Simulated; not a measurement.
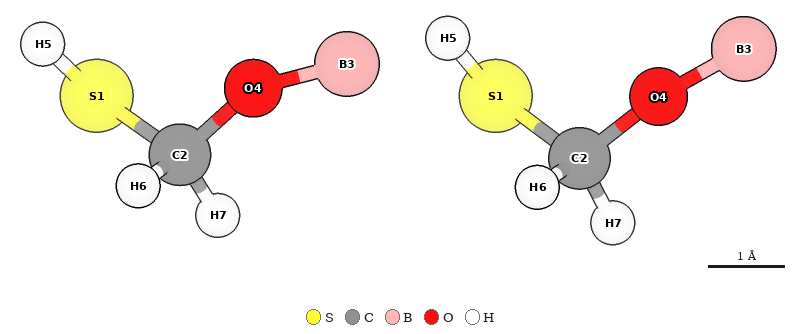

Two geometries of CH3BOS, drawn at one scale. One is the start of a relaxation, the other its converged end. The picture is a ball-and-stick view, seen at a tilt.

The calculation used an electronic-structure code, RKS PBE0-D4/def2-TZVP. Set-up: force threshold 0.005 eV/Å; at most 200 steps.

Which of the two is the end point?

Answer. The left one is the relaxed one. The atom that moves furthest after the best rigid fit is B3 (0.21 Å). By element the largest moves are B 0.21 Å, O 0.14 Å, H 0.12 Å, C 0.05 Å, S 0.02 Å. Near-neighbour distances that change, for instance: S1–C2 1.814 → 1.789 Å, S1–H5 1.363 → 1.343 Å, C2–H6 1.106 → 1.087 Å, B3–O4 1.295 → 1.287 Å. Among the angles between lasting bonds that change: C2–O4–B3 159.0° → 142.0°. Among other motions, groups turn about C2–O4 by about 25°. Over 13 geometry steps the energy falls by 4.48 kJ/mol. Largest force component: 0.76 eV/Å at the start, 0.0016 eV/Å at the end. Cost: 29 s on 2 threads of Intel Xeon 6975P-C (shared host).
